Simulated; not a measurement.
# Ba3PbO (model cell, started as antiperovskite): following an unstable mode

Wanted: the energy along a soft mode of Ba3PbO (model cell, started as antiperovskite) and the structure at the end.

Main program and level: unnamed code; DFT PBEsol, scalar-relativistic, plane waves, PAW; PAW set soft_1.

The structure was built from a prototype and need not be the compound's stable phase.

**1. Starting point**

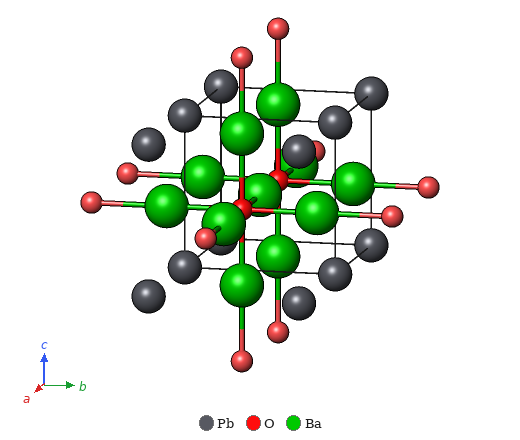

The starting structure, seen slightly off an axis (lead dark grey, oxygen red, barium green). 2×1×1 cells are drawn. Some periodic images of atoms are drawn too.

**2. The dispersion**

The cell comes from relaxations at this level that are not shown. Stability and thermal properties need the whole zone. Linear response on a 2×2×2 q mesh gives force constants as far as a supercell of that size would.

File input.yaml:

```yaml
crystal:
  lattice:
    - [5.4139058655, 0.0, 0.0]
    - [0.0, 5.4139058655, 0.0]
    - [0.0, 0.0, 5.4139058655]
  atoms:
    - { symbol: Pb, position: [0.0, 0.0, 0.0] }
    - { symbol: O, position: [0.5, 0.5, 0.5] }
    - { symbol: Ba, position: [0.5, 0.5, 0.0] }
    - { symbol: Ba, position: [0.5, 0.0, 0.5] }
    - { symbol: Ba, position: [0.0, 0.5, 0.5] }
kpoints:
  mp_grid: { grid: [8, 8, 8] }
hamiltonian:
  xc: pbesol
  pseudopotentials: { kind: paw, paw: { folder: soft_1 }, xc_functional: pbe }
scf:
  occupations: { method: methfessel_paxton, width: 0.2 }
output:
  eigenvalues: true
phonons:
  method: dfpt
  qmesh: [2, 2, 2]
  temperatures: { t_max: 1000, t_step: 50 }
  qpath:
    path:
      - [[0.0, 0.0, 0.0], [0.0, 0.5, 0.0], [0.5, 0.5, 0.0], [0.0, 0.0, 0.0], [0.5, 0.5, 0.5], [0.0, 0.5, 0.0]]
      - [[0.5, 0.5, 0.5], [0.5, 0.5, 0.0]]
    npoints: 10
```

On the command line:

```console
$ dft run input.yaml --threads 8 --pin off --max-ram 16384MiB --backend cpu --events-out ev --progress --plain --runs-dir out
```

Numbers of over 12 decimals in the logs are rounded to 6 here.

The program printed:

```text
Engine: dft, aarch64-unknown-linux-gnu
Pseudopotentials: kind: paw
Pseudopotential: Pb, paw, valence charge 14, recommended cutoff 420 eV (normal), soft_1/Pb.paw
Pseudopotential: O, paw, valence charge 6, recommended cutoff 420 eV (normal), soft_1/O.paw
Pseudopotential: Ba, paw, valence charge 10, recommended cutoff 420 eV (normal), soft_1/Ba.paw
Functional definition: PBEsol
  exchange = pbesol_x
  correlation = pbesol_c
Crystal: 5 atoms, lattice volume = 158.684 Å³
Basis set: ecut = 420 eV, 3071 PW (Γ), exchange–correlation on 80×80×80 points (8 copies of the dense FFT grid, shifted against one another)
Bands: 30, of which v1, the nominal top of the filled ones, is band 25 counted from 1 (24 counted from 0)
Symmetry: 48 space group operations
k-points: 35 of 512
Non-local potential: Pb, projectors of the file, l = 0: 2, l = 1: 2, l = 2: 2, l = 3: 1
Non-local potential: O, projectors of the file, l = 0: 2, l = 1: 2, l = 2: 1
Non-local potential: Ba, projectors of the file, l = 0: 3, l = 1: 2, l = 2: 2, l = 3: 2
PAW form: soft (Blöchl's): semilocal exchange-correlation on the pseudo side does not see the compensation charge
PAW frozen core: Pb, regenerated for the run's functional, and the local potential with it (the file was generated under x = pbe(κ = 0.804, μ = 0.219515), c = pbe(β = 0.066725))
PAW frozen core: O, regenerated for the run's functional, and the local potential with it (the file was generated under x = pbe(κ = 0.804, μ = 0.219515), c = pbe(β = 0.066725))
PAW frozen core: Ba, regenerated for the run's functional, and the local potential with it (the file was generated under x = pbe(κ = 0.804, μ = 0.219515), c = pbe(β = 0.066725))
PAW one-centre angular grid: Pb, 590 points (default); XC on 64 Gauss nodes
PAW one-centre angular grid: O, 110 points (default); XC on 64 Gauss nodes
PAW one-centre angular grid: Ba, 194 points (default); XC on 64 Gauss nodes
Initial density: superposition of atomic densities (chi_scale 0.1, normalization cell, long waves kept (reshape's long-wave potential 0.00 eV rms))
Initial wavefunctions: pseudopotential atomic-orbital guess
Functional: x = pbesol(κ = 0.804, μ = 0.123457), c = pbesol(β = 0.046)
SCF iter   1: F=—  HF=-29914.602228 eV  |F-HF|=—  |Δ(HF+E_count)|=         —  Δρ=9.55e-2  dr2=1.76e1  ethr=3.10e-3  ⟨swp⟩=10.7  Hψ=12787  notcnv=0
automatic band count: the SCF goes on with 35 bands, as 30 were too few: they end inside the smearing window of the response
preconditioner: auto → Kerker (q_TF=auto, 2.251 Å⁻¹)  [metal: Δε(μ)=0.015 eV  Ē_g=12.243 eV  σ=0.200 eV  W_gap=0.06  n_scr=26 (ndim 8)  ℏωp=19.6 eV  f_vac=0.000  D(μ)=2.37/eV (n_scr^D=18)]
SCF iter   2: F=—  HF=-29911.445361 eV  |F-HF|=—  |Δ(HF+E_count)|=    3.16e0  S|Δr|=    0.00e0  Δρ=2.87e-2  dr2=2.19e0  ethr=3.10e-3  ⟨swp⟩=3.0  Hψ=2876  notcnv=0  defer=113
SCF iter   3: F=—  HF=-29911.003479 eV  |F-HF|=—  |Δ(HF+E_count)|=   4.42e-1  S|Δr|=    0.00e0  Δρ=7.65e-3  dr2=1.56e-1  ethr=3.10e-3  ⟨swp⟩=2.5  Hψ=2254  notcnv=0  defer=112
SCF iter   4: F=—  HF=-29910.978463 eV  |F-HF|=—  |Δ(HF+E_count)|=   2.50e-2  S|Δr|=    0.00e0  Δρ=1.81e-3  dr2=1.16e-2  ethr=3.13e-4  ⟨swp⟩=3.1  Hψ=2381  notcnv=0  defer=108
SCF iter   5: F=—  HF=-29910.976970 eV  |F-HF|=—  |Δ(HF+E_count)|=   1.49e-3  S|Δr|=    0.00e0  Δρ=6.89e-4  dr2=2.95e-3  ethr=2.33e-5  ⟨swp⟩=2.0  Hψ=1331  notcnv=0  defer=108
SCF iter   6: F=—  HF=-29910.976370 eV  |F-HF|=—  |Δ(HF+E_count)|=   6.00e-4  S|Δr|=    0.00e0  Δρ=2.79e-4  dr2=3.49e-4  ethr=5.90e-6  ⟨swp⟩=2.3  Hψ=1496  notcnv=0  defer=108
SCF iter   7: F=—  HF=-29910.976258 eV  |F-HF|=—  |Δ(HF+E_count)|=   1.12e-4  S|Δr|=    0.00e0  Δρ=1.73e-4  dr2=1.02e-4  ethr=6.98e-7  ⟨swp⟩=2.1  Hψ=1753  notcnv=0  defer=108
SCF iter   8: F=—  HF=-29910.976239 eV  |F-HF|=—  |Δ(HF+E_count)|=   1.90e-5  S|Δr|=    0.00e0  Δρ=3.92e-5  dr2=6.93e-6  ethr=2.03e-7  ⟨swp⟩=2.0  Hψ=1216  notcnv=0  defer=108
SCF iter   9: F=—  HF=-29910.976234 eV  |F-HF|=—  |Δ(HF+E_count)|=   5.06e-6  S|Δr|=    0.00e0  Δρ=7.22e-6  dr2=9.80e-8  ethr=1.39e-8  ⟨swp⟩=2.4  Hψ=1732  notcnv=0  defer=108
SCF iter  10: F=—  HF=-29910.976234 eV  |F-HF|=—  |Δ(HF+E_count)|=   2.05e-8  S|Δr|=    0.00e0  Δρ=1.38e-6  dr2=3.65e-9  ethr=1.96e-10  ⟨swp⟩=2.5  Hψ=1819  notcnv=0  defer=108
SCF iter  11: F=—  HF=-29910.976234 eV  |F-HF|=—  |Δ(HF+E_count)|=  2.76e-10  S|Δr|=    0.00e0  Δρ=2.77e-7  dr2=1.43e-10  ethr=7.30e-12  ⟨swp⟩=2.0  Hψ=1852  notcnv=0  defer=108
SCF iter  12: F=-29910.976234 eV  HF=-29910.976234 eV  |F-HF|=7.28e-12  |Δ(HF+E_count)|=  3.64e-12  S|Δr|=    0.00e0  Δρ=6.37e-8  dr2=7.97e-12  ethr=1.00e-12  ⟨swp⟩=14.0  Hψ=8061  notcnv=0
SCF 1 converged in 12 iterations: F = -29910.976234 eV  dr2 = 7.97e-12
  greatest PAW one-centre occupation: 0.976 electrons in one spin orbital (limit 2), on the Pb atom at site 0 (counted from 0), in its partial waves of l = 2
Initial density: read from a saved state, or passed on in memory by an earlier SCF of this step, an earlier step, the calling program or the single point that the run made first
iter 1 solved again at ethr=2.93e-7 eV; its pass at ethr=3.10e-3 eV (dr2=1.46e-4 eV) is discarded
SCF iter   1: F=—  HF=-29910.976233 eV  |F-HF|=—  |Δ(HF+E_count)|=         —  Δρ=3.56e-7  dr2=2.92e-10  ethr=2.93e-7  ⟨swp⟩=3.8  Hψ=8627  notcnv=0
eigensolver tolerance schedule: the retry pair's looser diagonalisation over-reported the residual by 501818.17 of it (diagonalisation noise at an unbounded share of the residual, at the tolerance the schedule requests for it); recorded, not acted on — ethr = c·dr2/N_el stays at c = 1.0e-1
preconditioner: auto → Kerker (q_TF=auto, 2.251 Å⁻¹)  [metal: Δε(μ)=0.104 eV  Ē_g=12.362 eV  σ=0.200 eV  W_gap=0.38  n_scr=26 (ndim 8)  ℏωp=19.6 eV  f_vac=0.000  D(μ)=0.46/eV (n_scr^D=0)]
SCF iter   2: F=—  HF=-29910.976234 eV  |F-HF|=—  |Δ(HF+E_count)|=   3.53e-7  S|Δr|=    0.00e0  Δρ=1.66e-7  dr2=4.74e-11  ethr=1.00e-12  ⟨swp⟩=4.1  Hψ=2889  notcnv=0
SCF iter   3: F=—  HF=-29910.976234 eV  |F-HF|=—  |Δ(HF+E_count)|=  1.09e-11  S|Δr|=    0.00e0  Δρ=9.01e-8  dr2=1.47e-11  ethr=1.00e-12  ⟨swp⟩=3.1  Hψ=2305  notcnv=0
SCF iter   4: F=-29910.976234 eV  HF=-29910.976234 eV  |F-HF|=7.28e-12  |Δ(HF+E_count)|=    0.00e0  S|Δr|=    0.00e0  Δρ=5.36e-8  dr2=6.34e-12  ethr=1.00e-12  ⟨swp⟩=2.5  Hψ=1953  notcnv=0
SCF 2 converged in 4 iterations: F = -29910.976234 eV  dr2 = 6.34e-12
phonons: the bands overlap, so this run is a metal and interpolates without the dipole-dipole term. If the crystal is really an insulator or semiconductor, its LO-TO splitting is missing
NSCF: frozen V_eff on 35 k-points
NSCF: frozen V_eff on 125 k-points
DFPT response loops at q = (0, 0, 0) (fractional): preconditioner auto → Kerker (q_TF=auto, 2.251 Å⁻¹) (partly filled bands, converged f_vac=0.000); β = 1.00, the filter's whole step (`scf.mixing.beta` (0.50) is not read by the response loops under this deck's `scf.mixing.preconditioner`; to damp them name `kerker` or `kerker_dos`, under which they read `scf.mixing.beta`, and type it under 1.00, their step now; both keys bind the ground state too); Broyden in place of MSR1
NSCF: frozen V_eff on 250 k-points
DFPT response loops at q = (0, 0, -0.5) (fractional): mixed as the last ones told, above
NSCF: frozen V_eff on 250 k-points
DFPT response loops at q = (0, -0.5, -0.5) (fractional): mixed as the last ones told, above
NSCF: frozen V_eff on 250 k-points
DFPT response loops at q = (-0.5, -0.5, -0.5) (fractional): mixed as the last ones told, above
SCF converged after 12 iterations
Stability not checked: this state was not tested for a lower state beside it, because cold or Methfessel-Paxton smearing, or corrected tetrahedra, fill the levels in a way that the test cannot read (fill_not_monotonic; see scf.lower_state_search)
Free energy (F): -29910.976234 eV
Harris-Foulkes:  -29910.976234 eV  (|F-HF|=7.28e-12)
Internal energy: -29910.979893 eV  (E = F + TS)
E sigma→0 (E₀):  -29910.977148 eV
Entropy (-TS):   0.003659 eV (0.732 meV/atom)
Fermi energy:    9.694288 eV
--- Per-component energies (eV) ---
  E_band       = -159.326912
  E_kinetic    = 943.357198
  E_local      = -2420.087400  (includes V_loc(G=0)·N_el)
  E_nonlocal   = 644.473330
  E_hartree    = 868.097995
  E_xc         = -864.361633
  E_vxc        = -613.774840  (∫ρ·V_xc dr)
  E_paw        = -25735.003998  (= ΣΔE_a)
  E_vpaw       = -449.491898  (= ΣTr[D̂ρ^β])
  E_aug_tail   = 0.000730  (compensation charges beyond the density's cutoff)
  E_ewald      = -3348.007885
  E_core_change = 0.551771  (= ΣΔE_core)
  E_smearing   = 0.003659  (= −TS)
  E_closure    = 0.000000  (closes the sum)
  Σ components = -29910.976234   (vs F -29910.976234, Δ=0.00e0)
--- Band table (eV; the first three rows and the last of 35) ---
  k-point 0: bands = [... 21 lower, 6.9752, 9.5493, 9.5493, 9.8095, 9.8095, 9.8095, 10.2744, 10.2744, ... 6 higher]
  k-point 1: bands = [... 21 lower, 6.9589, 9.0813, 9.6490, 9.6490, 9.6915, 9.8514, 10.1856, 10.5093, ... 6 higher]
  k-point 2: bands = [... 21 lower, 6.9232, 8.3007, 9.3909, 9.3909, 9.9650, 10.0944, 10.5273, 11.0429, ... 6 higher]
  k-point 34: bands = [... 21 lower, 5.3059, 9.6438, 9.6438, 9.6438, 10.6956, 10.6956, 10.6956, 11.9375, ... 6 higher]
--- Phonons (Γ-DFPT): 4 representative perturbations + reference (Σ response iterations 12) ---
  ASR residual: 5.399e-5 → 0.000e0 eV/Å²; symmetrization residual: 7.557e-6 eV/Å²
  ASR residual per site (eV/Å²): 2.02e-5 5.40e-5 7.13e-6 7.13e-6 7.13e-6
  Γ frequencies (cm⁻¹): 0.00 0.00 0.00 41.37 41.37 41.37 53.48 53.48 53.48 107.16 107.16 107.16 155.17 155.17 155.17
--- Phonons (arbitrary-q DFPT): 4 irreducible q on the 2×2×2 mesh ---
  q = [0.0000, 0.0000, 0.0000] (star 1, of the zone-centre solve; hermiticity 3.82e-6, symmetrization 2.48e-11): -0.00 -0.00 0.00 41.37 41.37 41.37 53.48 53.48 53.48 107.16 107.16 107.16 155.17 155.17 155.17
  q = [0.0000, 0.0000, -0.5000] (star 3, 9 solved perturbations in 975 linear systems a pass and spin channel, the states on 125 of 512 k-point pairs; hermiticity 3.02e-6, symmetrization 3.61e-12): 39.35 39.35 44.96 44.96 56.71 61.42 68.49 68.49 83.21 97.85 97.85 106.29 165.66 165.66 284.24
  q = [0.0000, -0.5000, -0.5000] (star 3, 9 solved perturbations in 975 linear systems a pass and spin channel, the states on 125 of 512 k-point pairs; hermiticity 3.80e-6, symmetrization 2.47e-12): 17.53 54.65 55.50 55.50 57.29 62.75 62.75 66.91 66.91 87.86 99.44 133.80 173.04 274.09 274.09
  q = [-0.5000, -0.5000, -0.5000] (star 1, 4 solved perturbations in 350 linear systems a pass and spin channel, the states on 125 of 512 k-point pairs; hermiticity 2.86e-6, symmetrization 1.69e-11): -14.06 -14.06 -14.06 48.67 48.67 48.67 53.08 53.08 96.85 96.85 96.85 154.59 281.77 281.77 281.77
  sum rule: each row above includes the acoustic sum rule's correction from the zone centre's row sums; it moved no ω² by more than (0.96 cm⁻¹)²
  mesh force constants: q→R imaginary residual 5.30e-18; ASR residual 5.399e-5 → 0.000e0 eV/Å²; symmetrization residual 3.109e-15 eV/Å²
  interpolated dispersion: 62 rows × 15 modes
  density of states and harmonic sums: on the 12×12×12 q-mesh, interpolated from the force constants of a 2×2×2 supercell (no non-analytic term)
  largest difference from the sums on the solved wave vectors: F 2.14e-1 eV, S 2.76e-4 and C_V 6.21e-5 eV/K
  zero-point energy: 0.090686 eV/cell   skipped modes (ω ≤ 0): 12, of them read as no rigid motion or as one in doubt: 9 (2.720e-2 modes/cell left out, lowest -14.06 cm⁻¹)   left out of the sums: 1.93e-3 of the cell's modes: C_V's classical limit lies that fraction below 3 k_B per atom; for a crystal, a wire or a layer, F and S can be off by more, and a phonons.interpolated_qmesh denser along its periods is the remedy for the sampling
```

Run time: 4 min. Hardware: 8 threads of Arm Neoverse V1, shared host; peak memory 2.1 GiB.

This step gave:

```
volume per atom                                         : 31.74 Å³
gap on the k-mesh                                       : 0 eV
sum-rule residual before enforcement                    : 5.40e-5 eV/Å²
lowest frequency on the path                            : -14.06 cm⁻¹
point group                                             : m-3m
highest frequency on the path or at a solved wavevector : 284.2 cm⁻¹
highest optical mode at the zone centre (no LO-TO term) : 155.2 cm⁻¹
lowest optical zone-centre mode                         : 41.37 cm⁻¹
lowest mode on the q mesh (acoustic modes at Γ apart)   : -14.06 cm⁻¹
```

Frequencies (cm⁻¹) solved at each irreducible wavevector; negative means imaginary. Frequencies by wavevector, by row:

```csv
q in reciprocal lattice units,star,mode 1,mode 2,mode 3,mode 4,mode 13,mode 14,mode 15
0 0 0,1,0,0,0,41.4,155.2,155.2,155.2
0 0 -0.5,3,39.4,39.4,45,45,165.7,165.7,284.2
0 -0.5 -0.5,3,17.5,54.6,55.5,55.5,173,274.1,274.1
-0.5 -0.5 -0.5,1,-14.1,-14.1,-14.1,48.7,281.8,281.8,281.8
```

Interpolated from a 2×2×2 q mesh. Phonon branches along the path, in cm⁻¹:

```csv
point,branch 1,branch 2,branch 3,branch 4,branch 12,branch 13,branch 14,branch 15
Γ,0,0,0,41,107,155,155,155
X,39,39,45,45,106,166,166,284
M,18,55,56,56,134,173,274,274
Γ,0,0,0,41,107,155,155,155
R,-14,-14,-14,49,155,282,282,282
X,39,39,45,45,106,166,166,284
jump to R,-14,-14,-14,49,155,282,282,282
M,18,55,56,56,134,173,274,274
```

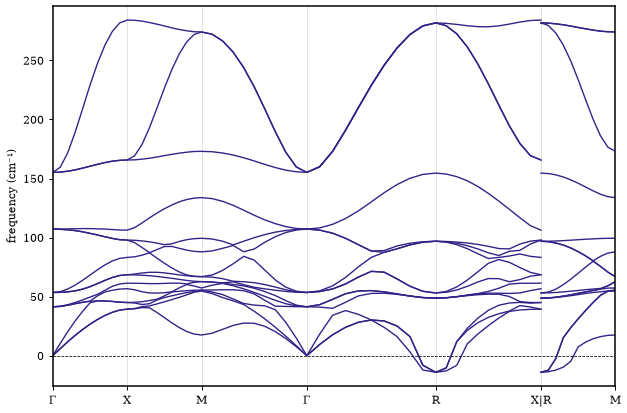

Phonon branches along the path.

Symmetry leaves 4 wavevectors to solve. The lowest mode among them, the acoustic zeros apart, lies at q = (-0.5, -0.5, -0.5) and is imaginary, 14.1i cm⁻¹, so the energy falls along it.

**3. The mode frozen in, largest atomic shift 0 Å**

The mode followed lies at q = (-0.5, -0.5, -0.5) with frequency 14.1i cm⁻¹ and is 3-fold degenerate, the softest among the wavevectors solved. At small amplitude the distorted cell has space group no. 140 by a symmetry search on the positions. The undistorted cell that holds it gives the zero of energy on the same k mesh.

System of this step: Ba3PbO (model cell, started as antiperovskite). Symmetry: Pm-3m, No. 221, cubic system. Conventional cell: a = 5.414 Å, b = 5.414 Å, c = 5.414 Å, α = 90.00°, β = 90.00°, γ = 90.00°. Nearest to Pb lie 12 Ba at 3.83 Å. Nearest to O lie 6 Ba at 2.71 Å. Nearest to Ba lie 2 O at 2.71 Å. Farther neighbours and most contacts between anions are not listed.

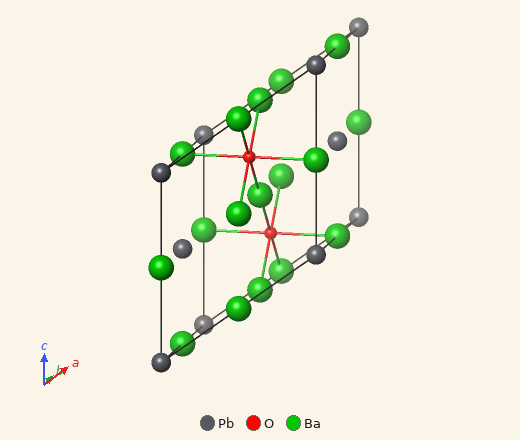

The cell of this step (lead dark grey, oxygen red, barium green). Bonds to atoms that aren't drawn are left out. Some periodic images of atoms are drawn too.

input.yaml, the sections that differ from step 2:

```yaml
crystal:
  lattice:
    - [5.4139058655, 5.4139058655, 0.0]
    - [5.4139058655, 0.0, 5.4139058655]
    - [5.4139058655, 0.0, -5.4139058655]
  atoms:
    - { symbol: Pb, position: [0.0, 0.5, 0.5] }
    - { symbol: Pb, position: [0.0, 0.0, 0.0] }
    - { symbol: O, position: [0.5, 0.25, 0.75] }
    - { symbol: O, position: [0.5, 0.75, 0.25] }
    - { symbol: Ba, position: [0.5, 0.0, 1.0] }
    - { symbol: Ba, position: [0.5, 0.5, 0.5] }
    - { symbol: Ba, position: [0.0, 0.0, 0.5] }
    - { symbol: Ba, position: [0.0, 0.5, 0.0] }
    - { symbol: Ba, position: [0.5, 0.0, 0.5] }
    - { symbol: Ba, position: [0.5, 0.5, 0.0] }
output:
  forces: true
  stress: true
  eigenvalues: true
# kpoints, hamiltonian, scf: as in step 2
# phonons: removed
```

The program printed:

```text
[...]
Crystal: 10 atoms, lattice volume = 317.367 Å³
Basis set: ecut = 420 eV, 6183 PW (Γ), exchange–correlation on 108×108×108 points (8 copies of the dense FFT grid, shifted against one another)
Bands: 60, of which v1, the nominal top of the filled ones, is band 50 counted from 1 (49 counted from 0)
Symmetry: 96 space group operations
[...]
k-points: 29 of 512
[...]
k-point 0: bands = [... 46 lower, 9.6464, 9.6464, 9.6464, 9.8082, 9.8082, 9.8082, 10.2772, 10.2772, ... 6 higher]
  k-point 1: bands = [... 46 lower, 9.4360, 9.4389, 9.5363, 9.5363, 9.8421, 9.8421, 10.1665, 10.5124, ... 6 higher]
  k-point 2: bands = [... 46 lower, 9.2486, 9.2486, 9.3352, 9.3352, 10.0072, 10.0072, 10.4265, 10.9911, ... 6 higher]
  k-point 28: bands = [... 46 lower, 8.7478, 8.7478, 8.8085, 8.8085, 10.7490, 10.7490, 11.1048, 11.1048, ... 6 higher]
[key lines of the parts left out:]
SCF converged after 9 iterations
Free energy (F): -59821.952960 eV
Fermi energy:    9.679228 eV
P = ⅓ Tr σ = 0.0085 GPa (0.085 kbar)
```

The job ended after 7.6 s (8 threads; peak memory 1.4 GiB).

Numbers from this step:

```
pressure                         : 0.008533 GPa
energy from the undistorted cell : 0 meV/atom
```

The run ends at a pressure of 0.01 GPa.

**4. The mode frozen in, largest atomic shift 0.14 Å**

The atoms are moved along the unstable eigenvector, the largest shift by 0.14 Å, with the cell fixed.

input.yaml: that of step 3 with these lines changed.

```diff
@@ -10,8 +10,8 @@
     - { symbol: O, position: [0.5, 0.75, 0.25] }
-    - { symbol: Ba, position: [0.5, 0.0, 1.0] }
-    - { symbol: Ba, position: [0.5, 0.5, 0.5] }
+    - { symbol: Ba, position: [0.5, 0.012929667, 1.012929667] }
+    - { symbol: Ba, position: [0.5, 0.487070333, 0.487070333] }
     - { symbol: Ba, position: [0.0, 0.0, 0.5] }
     - { symbol: Ba, position: [0.0, 0.5, 0.0] }
-    - { symbol: Ba, position: [0.5, 0.0, 0.5] }
-    - { symbol: Ba, position: [0.5, 0.5, 0.0] }
+    - { symbol: Ba, position: [0.5, -0.012929667, 0.512929667] }
+    - { symbol: Ba, position: [0.5, 0.512929667, -0.012929667] }
 kpoints:
@@ -27 +27,5 @@
   eigenvalues: true
+  write_density: true
+  write_potential: true
+  elf: true
+  volumetric_format: npy
```

The program printed:

```text
[...]
Crystal: 10 atoms, lattice volume = 317.367 Å³
Basis set: ecut = 420 eV, 6183 PW (Γ), exchange–correlation on 108×108×108 points (8 copies of the dense FFT grid, shifted against one another)
Bands: 60, of which v1, the nominal top of the filled ones, is band 50 counted from 1 (49 counted from 0)
Symmetry: 16 space group operations
[...]
k-points: 59 of 512
[...]
k-point 0: bands = [... 46 lower, 9.5959, 9.5959, 9.6580, 9.8574, 9.8732, 9.8732, 10.2239, 10.2239, ... 6 higher]
  k-point 1: bands = [... 46 lower, 9.4193, 9.4433, 9.5434, 9.5441, 9.8724, 9.8823, 10.1779, 10.4727, ... 6 higher]
  k-point 2: bands = [... 46 lower, 9.2185, 9.2505, 9.3289, 9.3553, 10.0249, 10.0334, 10.4419, 10.9336, ... 6 higher]
  k-point 58: bands = [... 46 lower, 8.4726, 8.5386, 9.1181, 9.1181, 10.2197, 11.0102, 11.4595, 11.4595, ... 6 higher]
[key lines of the parts left out:]
SCF converged after 9 iterations
Free energy (F): -59821.956115 eV
Fermi energy:    9.700924 eV
P = ⅓ Tr σ = 0.0084 GPa (0.084 kbar)
```

Run time: 19 s. Hardware: 8 threads; peak memory 1.7 GiB.

Numbers from this step:

| Quantity | Value |
| --- | --- |
| pressure | 0.008388 GPa |
| energy from the undistorted cell | -0.283 meV/atom |

The energy, extrapolated to zero smearing, is -0.28 meV/atom against the undistorted cell.

The run ends at a pressure of 0.01 GPa, with forces up to 0.0067 eV/Å.

(Part 1 of 3 ends here.)

[Logs are printed without paths, hosts, clocks, repeated set-up lines and the standing remarks that a program may print on its own settings, such as how far it seeks lower states.]

[Hosts, paths, dates, database ids (printed as entryN), source tags and the programs' standing remarks are cut or masked in the printed files.]
